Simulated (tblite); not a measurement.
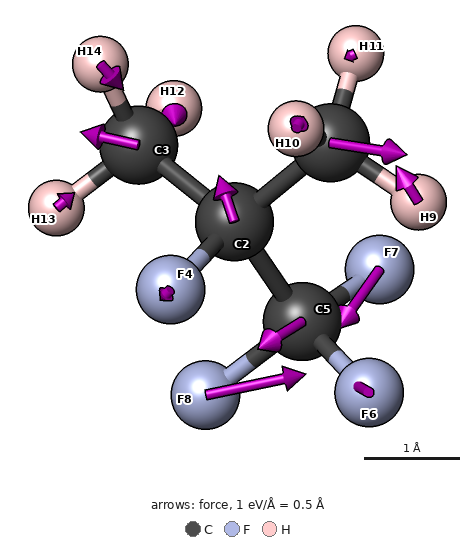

Starting geometry of C$_{4}$H$_{6}$F$_{4}$ with the computed forces as purple arrows. The picture is a ball-and-stick view, seen at a tilt.

Computed with GFN2-xTB geometry optimisation, gas phase (tblite). 

What follows when this structure is relaxed?

It isn't relaxed: the largest force vector, on an F atom, is 2.38 eV/Å. The final displacements have little in common with the starting forces (cosine between the two patterns 0.26). The atom that moves furthest after the best rigid fit is an H atom (0.65 Å). Largest moves by element: H 0.65 Å, F 0.34 Å, C 0.08 Å. Near-neighbour distances that change, for instance: C–F 1.403 → 1.336 Å, C–H 1.121 → 1.088 Å, C–C 1.495 → 1.522 Å, C–F 1.363 → 1.344 Å. Among the angles between lasting bonds that change: C–C–F 102.6° → 112.7°, C–C–F 105.1° → 112.7°, F–C–F 112.9° → 106.6°. Among other motions, groups turn about C–C by about 35°. After 74 geometry steps the energy has fallen by 61.4 kJ/mol. The run took 0.62 s on 1 thread of Arm Neoverse N1 (shared host).
